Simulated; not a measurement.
# Band structures of SnI₂ and PbI₂

SnI₂ and PbI₂ in single layers of one structure, both from a PBE calculation by the program. They differ in one element alone, Sn and Pb, which stand in one column of the periodic table. Each panel has its zero at its own valence-band top.

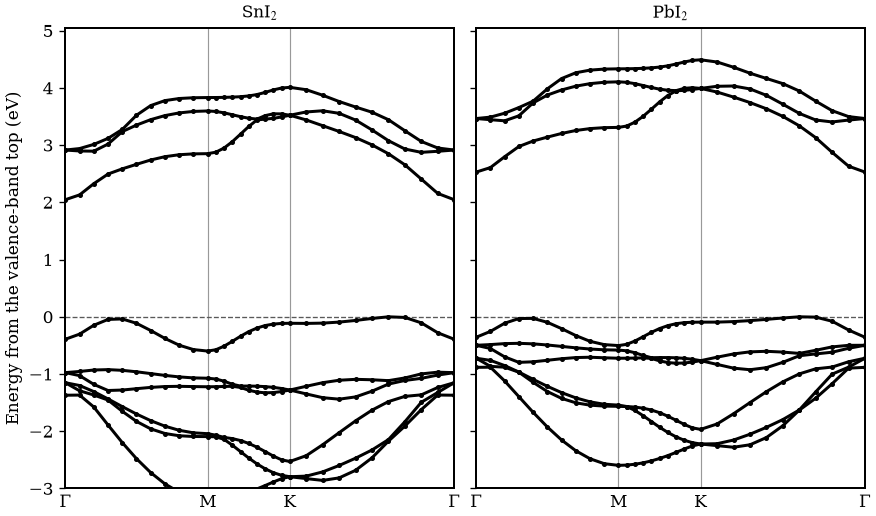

| compound | a (Å) | gap on the path (eV) | kind | valence top | conduction bottom |
| --- | --- | --- | --- | --- | --- |
| SnI₂ | 4.58 | 2.05 | indirect | between Γ and K (about 40 % of the way from Γ) | Γ |
| PbI₂ | 4.66 | 2.53 | indirect | between Γ and K (about 40 % of the way from Γ) | Γ |

From SnI₂ to PbI₂ the gap rises, from 2.05 to 2.53 eV. Both gaps are indirect on this path. Spin–orbit coupling is left out, which matters most for the heaviest of them.

Wall times of the underlying runs (SCF and bands, PBE, 3 atoms, k-mesh 6×6×1, cutoff 420 eV), all on 1 × NVIDIA H100 80GB HBM3 (shared by up to 6 runs) with 3 threads of AMD EPYC 7R13 (Zen 3), shared host:

| formula | wall time |
| --- | --- |
| SnI2 | 7.3 s |
| PbI2 | 8.4 s |
